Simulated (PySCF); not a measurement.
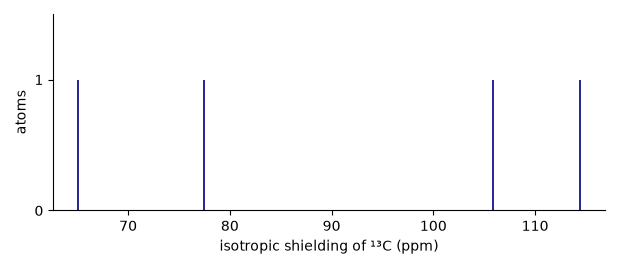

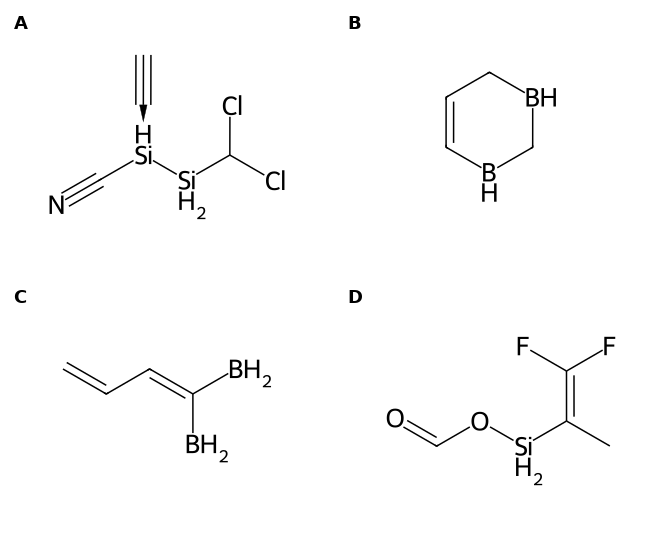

The sticks are computed shieldings of one of the molecules, for one fixed geometry (GFN2-xTB) with near-equal lines merged to their mean. Low shielding means a high chemical shift. Method: GIAO PBE0/pcSseg-1 NMR shielding, non-relativistic, gas phase (PySCF 2.14.0).

> Match the spectrum to a structure.

A, `C#C[Si@H](C#N)[SiH2]C(Cl)Cl`. Its 4 C atoms give lines at 65.1, 77.4, 105.9, 114.4 ppm.

The geometry is semi-empirical. Around B, Si such bond lengths and angles can be off by a tenth of an ångström or more and by several degrees, and values that hang on the shape move with them.

Run times: 4 timed runs behind this (PBE0/pcSseg-1 NMR shielding; inputs of 14 to 15 atoms) needed 21 s to 1.8 min of wall time each, on one thread of AMD EPYC 9R45 or Intel Xeon at 2.5 GHz. The hosts were shared, so the times are rough.
